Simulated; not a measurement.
# How Sb (Antimony, Pm-3m) expands on warming

How much does Sb (Antimony) expand with temperature?

Calculated with an electronic-structure code; DFT LDA, scalar-relativistic, plane waves, PAW.

This is not the structure that Sb takes at ambient pressure and room temperature (space group No. 166); it is a model or a phase of other conditions.

**1. The starting structure**

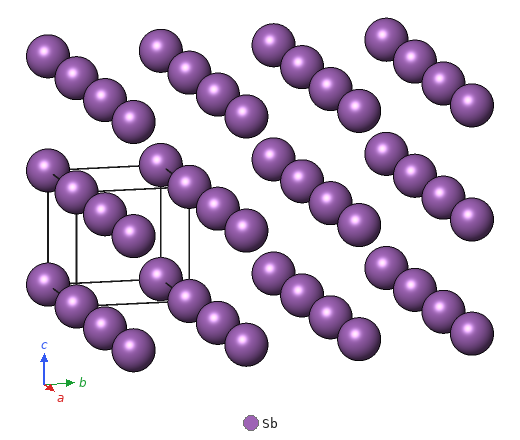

The cell as given, slightly off an axis (antimony purple). 3×3×2 cells are drawn. Some periodic images of atoms are drawn too.

**2. Probe on a coarse mesh**

Before spending time, one coarse run tells the gap and the pressure of the starting cell.

The input, input.yaml:

```yaml
crystal:
  lattice:
    - [3.16, 0.0, 0.0]
    - [0.0, 3.16, 0.0]
    - [0.0, 0.0, 3.16]
  atoms:
    - { symbol: Sb, position: [0.0, 0.0, 0.0] }
kpoints:
  mp_grid: { grid: [6, 6, 6] }
hamiltonian:
  xc: lda
scf:
  occupations: { method: gaussian, width: 0.1 }
output:
  forces: true
  stress: true
  eigenvalues: true
```

Started as:

```console
$ dft run input.yaml --threads 4 --pin off --max-ram 8192MiB --backend cpu --events-out ev --progress --plain --runs-dir out
```

Numbers of over 12 decimals in the logs are rounded to 6 here.

The program printed:

```text
Engine: dft, aarch64-unknown-linux-gnu
Pseudopotentials: kind: paw
Pseudopotential: Sb, paw, valence charge 15, recommended cutoff 420 eV (normal), Sb.paw
Functional definition: SPW92
  exchange = slater_x
  correlation = pw_c
Crystal: 1 atoms, lattice volume = 31.554 Å³
Basis set: ecut = 420 eV, 619 PW (Γ)
Bands: 12, of which v1, the nominal top of the filled ones, is band 8 counted from 1 (7 counted from 0)
Symmetry: 48 space group operations
Space group: Pm-3m (ITA 221), of the structure as read, at distance tolerance 3.2e-5 Å
k-points: 20 of 216
Non-local potential: Sb, projectors of the file, l = 0: 2, l = 1: 2, l = 2: 2, l = 3: 2
PAW form: soft (Blöchl's): semilocal exchange-correlation on the pseudo side does not see the compensation charge
PAW frozen core: Sb, regenerated for the run's functional, and the local potential with it (the file was generated under x = pbe(κ = 0.804, μ = 0.219515), c = pbe(β = 0.066725))
PAW one-centre angular grid: Sb, 590 points (default); XC on 64 Gauss nodes
Initial density: superposition of atomic densities (neutral atoms: chi_scale 0, normalization atom), corrected by the library's trained network
Initial wavefunctions: pseudopotential atomic-orbital guess
Functional: x = slater, c = lda
SCF iter   1: F=—  HF=-6335.766889 eV  |F-HF|=—  |Δ(HF+E_count)|=         —  Δρ=6.71e-3  dr2=6.12e-3  ethr=1.77e-3  ⟨swp⟩=5.3  Hψ=1455  notcnv=0
preconditioner: auto → none  [insulator: Δε(μ)=0.222 eV  Ē_g=11.968 eV  σ=0.100 eV  W_gap=0.88  n_scr=6 (ndim 8)  ℏωp=14.8 eV  f_vac=0.004  D(μ)=0.41/eV (n_scr^D=0)  ε∞_Penn≈2.5]
SCF iter   2: F=—  HF=-6335.763733 eV  |F-HF|=—  |Δ(HF+E_count)|=   3.16e-3  Δρ=2.87e-3  dr2=1.11e-3  ethr=4.08e-5  ⟨swp⟩=1.7  Hψ=422  notcnv=0
SCF iter   3: F=—  HF=-6335.763338 eV  |F-HF|=—  |Δ(HF+E_count)|=   3.95e-4  Δρ=1.15e-4  dr2=3.52e-6  ethr=7.43e-6  ⟨swp⟩=2.1  Hψ=383  notcnv=0
SCF iter   4: F=—  HF=-6335.763340 eV  |F-HF|=—  |Δ(HF+E_count)|=   2.04e-6  Δρ=9.32e-5  dr2=1.55e-6  ethr=2.35e-8  ⟨swp⟩=2.0  Hψ=383  notcnv=0
iter 5 did not close the SCF: its close was put off for the readings that it lacked (scf_convergence_deferred on its scf_iter line)
SCF iter   5: F=-6335.763339 eV  HF=-6335.763339 eV  |F-HF|=7.91e-8  |Δ(HF+E_count)|=   9.70e-7  Δρ=2.30e-5  dr2=7.88e-8  ethr=1.03e-8  ⟨swp⟩=2.0  Hψ=362  notcnv=0
SCF iter   6: F=-6335.763339 eV  HF=-6335.763339 eV  |F-HF|=2.05e-9  |Δ(HF+E_count)|=   4.52e-8  Δρ=3.77e-6  dr2=2.01e-9  ethr=5.25e-10  ⟨swp⟩=4.9  Hψ=1130  notcnv=0
SCF 1 converged in 6 iterations: F = -6335.763339 eV  dr2 = 2.01e-9
  greatest PAW one-centre occupation: 0.998 electrons in one spin orbital (limit 2), on the Sb atom at site 0 (counted from 0), in its partial waves of l = 2
SCF converged after 6 iterations
Free energy (F): -6335.763339 eV
Harris-Foulkes:  -6335.763339 eV  (|F-HF|=2.05e-9)
Internal energy: -6335.761203 eV  (E = F + TS)
E sigma→0 (E₀):  -6335.762271 eV
Entropy (-TS):   -0.002136 eV (-2.136 meV/atom)
Fermi energy:    9.018715 eV
--- Per-component energies (eV) ---
  E_band       = -181.436398
  E_kinetic    = 207.308759
  E_local      = -1619.309877  (includes V_loc(G=0)·N_el)
  E_nonlocal   = 365.782866
  E_hartree    = 727.931282
  E_xc         = -137.528802
  E_vxc        = -96.865351  (∫ρ·V_xc dr)
  E_paw        = -4425.976165  (= ΣΔE_a)
  E_vpaw       = -494.216988  (= ΣTr[D̂ρ^β])
  E_aug_tail   = -0.000002  (compensation charges beyond the density's cutoff)
  E_ewald      = -1454.528087
  E_core_change = 0.558824  (= ΣΔE_core)
  E_smearing   = -0.002136  (= −TS)
  E_closure    = -0.000000  (closes the sum)
  Σ components = -6335.763339   (vs F -6335.763339, Δ=0.00e0)
--- Forces (eV/Å), atoms counted from 1 ---
  atom   1  Sb    -0.00000000     0.00000000     0.00000000
  max |Σ_I F_I| component: 3.45e-31 eV/Å
--- Stress (GPa, compression-positive) ---
       -4.831787      -0.000000      -0.000000
        0.000000      -4.831787       0.000000
       -0.000000       0.000000      -4.831787
  P = ⅓ Tr σ = -4.8318 GPa (-48.318 kbar)
--- Band table (eV; the first three rows and the last of 20) ---
  k-point 0: bands = [... 4 lower, -19.9956, -3.1872, 11.9049, 11.9049, 11.9049, 15.9799, 15.9799, 16.6312]
  k-point 1: bands = [... 4 lower, -19.9949, -2.8143, 8.8727, 12.2590, 12.2590, 16.3072, 16.7396, 19.9177]
  k-point 2: bands = [... 4 lower, -19.9935, -1.8019, 5.3472, 13.1289, 13.1289, 17.2519, 17.7846, 21.9672]
  k-point 19: bands = [... 4 lower, -19.9339, 3.8096, 7.3261, 7.3261, 7.3261, 13.8482, 13.8482, 13.8482]
```

Run time: 0.87 s. Hardware: 4 threads of Arm Neoverse V1, shared host; peak memory 0.25 GiB; 1.3 s of CPU time.

This step gave:

- pressure: -4.832 GPa
- volume per atom: 31.55 Å³
- gap on the k-mesh: 0 eV

The start is under -4.8 GPa at this level and looks like a metal on this mesh.

**3. Relaxation**

The vibrations must be taken about the equilibrium of this functional, not about the starting cell, so the structure is relaxed.

input.yaml, the sections that differ from step 2:

```yaml
kpoints:
  mp_grid: { grid: [14, 14, 14] }
relax:
  adjacent_minimum: "off"
  f_tol: 0.005
  max_steps: 80
  cell: { stress_tol: 0.05 }
# crystal, hamiltonian, scf, output: as in step 2
```

The program printed:

```text
[...]
Crystal: 1 atoms, lattice volume = 31.554 Å³
Basis set: ecut = 420 eV, 619 PW (Γ)
Bands: 12, of which v1, the nominal top of the filled ones, is band 8 counted from 1 (7 counted from 0)
Symmetry: 48 space group operations
[...]
k-points: 120 of 2744
[...]
SCF iter   1: F=—  HF=-6335.732619 eV  |F-HF|=—  |Δ(HF+E_count)|=         —  Δρ=6.01e-3  dr2=4.48e-3  ethr=1.77e-3  ⟨swp⟩=5.2  Hψ=8550  notcnv=0
[...]
SCF iter   6: F=-6335.729609 eV  HF=-6335.729609 eV  |F-HF|=6.07e-8  |Δ(HF+E_count)|=   7.58e-8  Δρ=1.56e-5  dr2=5.38e-8  ethr=6.67e-10  ⟨swp⟩=6.3  Hψ=5977  notcnv=0
SCF 1 converged in 6 iterations: F = -6335.729609 eV  dr2 = 5.38e-8
[...]
relax step   1: F+E_penalty+E_count = -6335.72960858 eV  Δ(F+E_penalty+E_count) = +0.000e0 eV  max|allowed force component| = 0.000e0 eV/Å  Δτ_max = 0.0000 Å  P = -5.740 GPa  Ω = 31.554 Å³  (6 SCF iters, dr2 threshold 1.00e-7 eV, accepted)
Crystal: 1 atoms, lattice volume = 27.161 Å³
Basis set: ecut = 420 eV, 515 PW (Γ)
[...]
iter 1 solved again at ethr=2.69e-5 eV; its pass at ethr=3.10e-3 eV (dr2=4.04e-3 eV) is discarded
[...]
SCF iter   5: F=-6335.791247 eV  HF=-6335.791247 eV  |F-HF|=7.82e-11  |Δ(HF+E_count)|=   2.00e-7  Δρ=3.84e-6  dr2=1.61e-9  ethr=6.67e-10  ⟨swp⟩=5.9  Hψ=6754  notcnv=0
SCF 2 converged in 5 iterations: F = -6335.791247 eV  dr2 = 1.61e-9
relax step   2: F+E_penalty+E_count = -6335.79124680 eV  Δ(F+E_penalty+E_count) = -6.164e-2 eV  max|allowed force component| = 0.000e0 eV/Å  Δτ_max = 0.0000 Å  P = +2.423 GPa  Ω = 27.161 Å³  energy of the carried Pulay correction = +9.702e-4 eV  (5 SCF iters, dr2 threshold 1.00e-7 eV, accepted)
Crystal: 1 atoms, lattice volume = 28.332 Å³
[...]
SCF iter   4: F=-6335.797793 eV  HF=-6335.797793 eV  |F-HF|=1.76e-8  |Δ(HF+E_count)|=   1.88e-7  Δρ=6.88e-6  dr2=1.43e-8  ethr=6.67e-10  ⟨swp⟩=6.2  Hψ=7033  notcnv=0
SCF 3 converged in 4 iterations: F = -6335.797793 eV  dr2 = 1.43e-8
relax step   3: F+E_penalty+E_count = -6335.79779271 eV  Δ(F+E_penalty+E_count) = -6.546e-3 eV  max|allowed force component| = 0.000e0 eV/Å  Δτ_max = 0.0000 Å  P = -0.449 GPa  Ω = 28.332 Å³  energy of the carried Pulay correction = +6.977e-4 eV  (4 SCF iters, dr2 threshold 1.00e-7 eV, accepted)
[...]
relax step   4: F+E_penalty+E_count = -6335.79811922 eV  Δ(F+E_penalty+E_count) = -3.265e-4 eV  max|allowed force component| = 0.000e0 eV/Å  Δτ_max = 0.0000 Å  P = -0.027 GPa  Ω = 28.142 Å³  energy of the carried Pulay correction = +7.411e-4 eV  (3 SCF iters, dr2 threshold 1.00e-7 eV, accepted)
[...]
SCF iter   5: F=-6335.797369 eV  HF=-6335.797369 eV  |F-HF|=1.82e-12  |Δ(HF+E_count)|=  3.27e-11  Δρ=1.10e-7  dr2=2.62e-12  ethr=1.00e-12  ⟨swp⟩=5.8  Hψ=5328  notcnv=0
SCF 5 converged in 5 iterations: F = -6335.797369 eV  dr2 = 2.62e-12
relax step   5: F+E_penalty+E_count = -6335.79736928 eV  Δ(F+E_penalty+E_count) = +7.499e-4 eV  max|allowed force component| = 0.000e0 eV/Å  Δτ_max = 0.0000 Å  P = -0.031 GPa  Ω = 28.142 Å³  stress off target by 3.13e-2 GPa  SCF on the basis re-selected at this cell (its energy is not comparable with the rows above)  (5 SCF iters)
basis re-selected at this cell: Δ(F+E_penalty+E_count) = +7.499e-4 eV, ΔP = -0.005 GPa vs the last step (what re-selecting the basis moved, of the pressure what is left beyond the Pulay correction that the steps carried, after the strain that the cell walked since its last selection, with what the two solves' SCF thresholds leave and, on support functions, any second-order correction that the steps lacked; it is no measure of the basis error at this ecutwfc). This SCF's stress stands 3.13e-2 GPa from its target on what of the cell is left free (relax.cell.stress_tol is 5.00e-2 GPa) and its largest allowed force component is 0.00e0 eV/Å (relax.f_tol is 5.00e-3 eV/Å): [rest of the remark cut]
SCF converged after 5 iterations
Free energy (F): -6335.797369 eV
[...]
Internal energy: -6335.793646 eV  (E = F + TS)
E sigma→0 (E₀):  -6335.795508 eV
Entropy (-TS):   -0.003723 eV (-3.723 meV/atom)
Fermi energy:    10.498564 eV
[...]
--- Stress (GPa, compression-positive) ---
       -0.031284      -0.000000      -0.000000
       -0.000000      -0.031284       0.000000
       -0.000000       0.000000      -0.031284
  P = ⅓ Tr σ = -0.0313 GPa (-0.313 kbar)
--- Band table (eV; the first three rows and the last of 120) ---
  k-point 0: bands = [... 4 lower, -18.3759, -2.3250, 13.9357, 13.9357, 13.9357, 17.8837, 17.8837, 19.0898]
  k-point 1: bands = [... 4 lower, -18.3757, -2.2467, 12.9449, 14.0140, 14.0140, 17.9475, 18.4667, 19.6910]
  k-point 2: bands = [... 4 lower, -18.3751, -2.0134, 11.1510, 14.2432, 14.2432, 18.1389, 18.8639, 21.6613]
  k-point 119: bands = [... 4 lower, -18.2901, 6.1899, 8.8391, 8.8391, 8.8391, 15.4567, 15.4567, 15.4567]
--- Relaxed structure (4 steps of the walk, 4 accepted, 1 SCFs on fresh bases) ---
  F+E_penalty+E_count = -6335.79736928 eV   max|allowed force component| = 0.000e0 eV/Å   (the final SCF, on the basis selected at the relaxed cell)
  cell:  # Å, volume = 28.1419 Å³
    - [3.041709, 0, 0]
    - [0, 3.041709, 0.0]
    - [0, 0.0, 3.041709]
  atoms:
    - { symbol: Sb, position: [0.0, 0.0, 0.0] }
```

Wall time 4.2 s (4 threads); peak memory 0.34 GiB; 15 s of CPU time.

The steps of the relaxation:

| step | energy less that of the first step (eV) | largest force component (eV/Å) | pressure (GPa) | volume (Å³) |
| --- | --- | --- | --- | --- |
| 1 | 0.0000 | 0.0000 | -5.74 | 31.55 |
| 2 | -0.0616 | 0.0000 | 2.42 | 27.16 |
| 3 | -0.0682 | 0.0000 | -0.45 | 28.33 |
| 4 | -0.0685 | 0.0000 | -0.03 | 28.14 |
| 5* | -0.0678 | 0.0000 | -0.03 | 28.14 |

Relaxation steps marked * repeat the geometry before them on a plane-wave basis chosen anew for their cell, so energy and pressure can jump there.

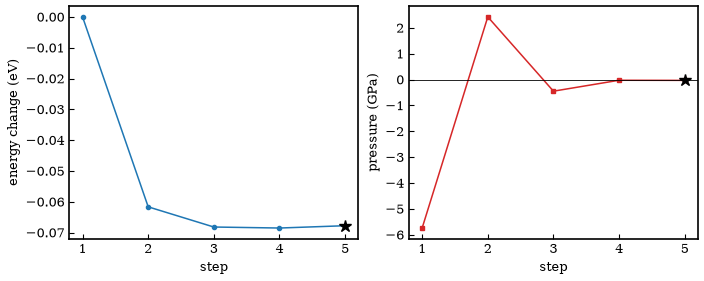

Energy and pressure along the relaxation. Stars mark steps on a basis chosen anew.

| conventional cell, symmetrised | before | after | change |
| --- | --- | --- | --- |
| a (Å) | 3.160 | 3.042 | -3.7 % |
| b (Å) | 3.160 | 3.042 | -3.7 % |
| c (Å) | 3.160 | 3.042 | -3.7 % |
| volume (Å³/atom) | 31.55 | 28.14 | -10.8 % |

Final coordinates:

```cif
data_structure
_symmetry_space_group_name_H-M 'P 1'
_symmetry_Int_Tables_number 1
_cell_length_a 3.0417
_cell_length_b 3.0417
_cell_length_c 3.0417
_cell_angle_alpha 90.000
_cell_angle_beta 90.000
_cell_angle_gamma 90.000
_cell_volume 28.14
loop_
_atom_site_label
_atom_site_type_symbol
_atom_site_fract_x
_atom_site_fract_y
_atom_site_fract_z
_atom_site_occupancy
Sb1 Sb 0.00000 0.00000 0.00000 1
```

Numbers from this step:

* pressure: -0.03128 GPa
* volume per atom: 28.14 Å³

The relaxation ends with a pressure of -0.03 GPa.

**4. Other settings for the ground state**

One run with other settings shows how much the ground state depends on them.

This step: DFT LDA, scalar-relativistic, plane waves, PAW; settings changed.

input.yaml, the sections that differ from step 3:

```yaml
scf:
  occupations: { method: cold, width: 0.001 }
output:
  forces: true
  eigenvalues: true
  stress: true
basis:
  ecutwfc: "40.4 Ry"
# crystal, kpoints, hamiltonian, relax: as in step 3
```

The program printed:

```text
[...]
Crystal: 1 atoms, lattice volume = 31.554 Å³
Basis set: ecut = 549.670002 eV, 925 PW (Γ)
Bands: 12, of which v1, the nominal top of the filled ones, is band 8 counted from 1 (7 counted from 0)
Symmetry: 48 space group operations
[...]
k-points: 120 of 2744
[...]
SCF iter   1: F=—  HF=-6335.731996 eV  |F-HF|=—  |Δ(HF+E_count)|=         —  Δρ=6.08e-3  dr2=4.60e-3  ethr=1.77e-3  ⟨swp⟩=6.3  Hψ=9233  notcnv=0
[...]
SCF iter   5: F=-6335.728878 eV  HF=-6335.728878 eV  |F-HF|=1.13e-9  |Δ(HF+E_count)|=   3.64e-7  S|Δr|=    0.00e0  Δρ=2.24e-6  dr2=1.72e-9  ethr=6.67e-10  ⟨swp⟩=6.5  Hψ=6639  notcnv=0
SCF 1 converged in 5 iterations: F = -6335.728878 eV  dr2 = 1.72e-9
[...]
relax step   1: F+E_penalty+E_count = -6335.72887819 eV  Δ(F+E_penalty+E_count) = +0.000e0 eV  max|allowed force component| = 0.000e0 eV/Å  Δτ_max = 0.0000 Å  P = -5.692 GPa  Ω = 31.554 Å³  (5 SCF iters, dr2 threshold 1.00e-7 eV, accepted)
Crystal: 1 atoms, lattice volume = 27.161 Å³
Basis set: ecut = 549.670002 eV, 799 PW (Γ)
[...]
SCF iter   5: F=-6335.789888 eV  HF=-6335.789888 eV  |F-HF|=1.95e-10  |Δ(HF+E_count)|=   1.86e-7  S|Δr|=    0.00e0  Δρ=4.41e-6  dr2=2.24e-9  ethr=6.67e-10  ⟨swp⟩=5.9  Hψ=6747  notcnv=0
SCF 2 converged in 5 iterations: F = -6335.789888 eV  dr2 = 2.24e-9
relax step   2: F+E_penalty+E_count = -6335.78988795 eV  Δ(F+E_penalty+E_count) = -6.101e-2 eV  max|allowed force component| = 0.000e0 eV/Å  Δτ_max = 0.0000 Å  P = +2.410 GPa  Ω = 27.161 Å³  energy of the carried Pulay correction = +9.903e-5 eV  (5 SCF iters, dr2 threshold 1.00e-7 eV, accepted)
Crystal: 1 atoms, lattice volume = 28.334 Å³
[...]
SCF iter   4: F=-6335.796487 eV  HF=-6335.796487 eV  |F-HF|=2.35e-8  |Δ(HF+E_count)|=   1.85e-7  S|Δr|=    0.00e0  Δρ=7.86e-6  dr2=1.99e-8  ethr=6.67e-10  ⟨swp⟩=5.1  Hψ=4970  notcnv=0
SCF 3 converged in 4 iterations: F = -6335.796487 eV  dr2 = 1.99e-8
relax step   3: F+E_penalty+E_count = -6335.79648725 eV  Δ(F+E_penalty+E_count) = -6.599e-3 eV  max|allowed force component| = 0.000e0 eV/Å  Δτ_max = 0.0000 Å  P = -0.514 GPa  Ω = 28.334 Å³  energy of the carried Pulay correction = +7.116e-5 eV  (4 SCF iters, dr2 threshold 1.00e-7 eV, accepted)
[...]
relax step   4: F+E_penalty+E_count = -6335.79684192 eV  Δ(F+E_penalty+E_count) = -3.547e-4 eV  max|allowed force component| = 0.000e0 eV/Å  Δτ_max = 0.0000 Å  P = -0.007 GPa  Ω = 28.121 Å³  energy of the carried Pulay correction = +7.615e-5 eV  (3 SCF iters, dr2 threshold 1.00e-7 eV, accepted)
[...]
SCF iter   5: F=-6335.796720 eV  HF=-6335.796720 eV  |F-HF|=0.00e0  |Δ(HF+E_count)|=  1.46e-11  S|Δr|=    0.00e0  Δρ=3.73e-8  dr2=2.44e-13  ethr=1.00e-12  ⟨swp⟩=5.8  Hψ=5069  notcnv=0
SCF 5 converged in 5 iterations: F = -6335.796720 eV  dr2 = 2.44e-13
relax step   5: F+E_penalty+E_count = -6335.79672008 eV  Δ(F+E_penalty+E_count) = +1.218e-4 eV  max|allowed force component| = 0.000e0 eV/Å  Δτ_max = 0.0000 Å  P = -0.003 GPa  Ω = 28.121 Å³  stress off target by 2.96e-3 GPa  SCF on the basis re-selected at this cell (its energy is not comparable with the rows above)  (5 SCF iters)
[...]
SCF converged after 5 iterations
Stability not checked: this state was not tested for a lower state beside it, because cold or Methfessel-Paxton smearing, or corrected tetrahedra, fill the levels in a way that the test cannot read (fill_not_monotonic; see scf.lower_state_search)
Free energy (F): -6335.796720 eV
[...]
Internal energy: -6335.796719 eV  (E = F + TS)
E sigma→0 (E₀):  -6335.796720 eV
Entropy (-TS):   -0.000001 eV (-0.001 meV/atom)
Fermi energy:    10.501553 eV
[...]
--- Stress (GPa, compression-positive) ---
       -0.002962       0.000000      -0.000000
        0.000000      -0.002962       0.000000
       -0.000000       0.000000      -0.002962
  P = ⅓ Tr σ = -0.0030 GPa (-0.030 kbar)
--- Band table (eV; the first three rows and the last of 120) ---
  k-point 0: bands = [... 4 lower, -18.3660, -2.3186, 13.9490, 13.9490, 13.9490, 17.8965, 17.8965, 19.1068]
  k-point 1: bands = [... 4 lower, -18.3658, -2.2402, 12.9577, 14.0274, 14.0274, 17.9603, 18.4805, 19.7077]
  k-point 2: bands = [... 4 lower, -18.3651, -2.0067, 11.1628, 14.2570, 14.2570, 18.1517, 18.8788, 21.6779]
  k-point 119: bands = [... 4 lower, -18.2799, 6.2075, 8.8495, 8.8495, 8.8495, 15.4676, 15.4676, 15.4676]
--- Relaxed structure (4 steps of the walk, 4 accepted, 1 SCFs on fresh bases) ---
[...]
cell:  # Å, volume = 28.1207 Å³
    - [3.040947, 0, 0]
    - [0, 3.040947, 0.0]
    - [0, 0.0, 3.040947]
  atoms:
    - { symbol: Sb, position: [0.0, 0.0, 0.0] }
```

Wall time 5.8 s (4 threads); peak memory 0.37 GiB.

Step by step:

| step | energy less that of the first step (eV) | largest force component (eV/Å) | pressure (GPa) | volume (Å³) |
| --- | --- | --- | --- | --- |
| 1 | 0.0000 | 0.0000 | -5.69 | 31.55 |
| 2 | -0.0610 | 0.0000 | 2.41 | 27.16 |
| 3 | -0.0676 | 0.0000 | -0.51 | 28.33 |
| 4 | -0.0680 | 0.0000 | -0.01 | 28.12 |
| 5* | -0.0678 | 0.0000 | 0.00 | 28.12 |

Relaxation steps marked * repeat the geometry before them on a plane-wave basis chosen anew for their cell, so energy and pressure can jump there.

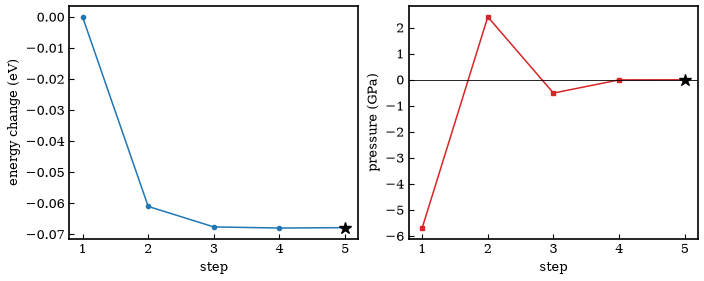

Energy and pressure along the relaxation. Stars mark steps on a basis chosen anew.

| conventional cell, symmetrised | before | after | change |
| --- | --- | --- | --- |
| a (Å) | 3.160 | 3.041 | -3.8 % |
| b (Å) | 3.160 | 3.041 | -3.8 % |
| c (Å) | 3.160 | 3.041 | -3.8 % |
| volume (Å³/atom) | 31.55 | 28.12 | -10.9 % |

The relaxed structure:

```
Sb
1.0
     3.04095    0.00000    0.00000
     0.00000    3.04095    0.00000
     0.00000    0.00000    3.04095
Sb
1
Direct
  0.00000 0.00000 0.00000
```

Numbers from this step:

* pressure: -0.002962 GPa
* volume per atom: 28.12 Å³

The relaxation ends with a pressure of 0.00 GPa.

(Part 1 of 3 ends here.)

[Logs are printed without paths, hosts, clocks, repeated set-up lines and the standing remarks that a program may print on its own settings, such as how far it seeks lower states.]

[Hosts, paths, dates, database ids (printed as entryN), source tags and the programs' standing remarks are cut or masked in the printed files.]

[A step with changed settings may run another functional than the one named; its input shows which.]
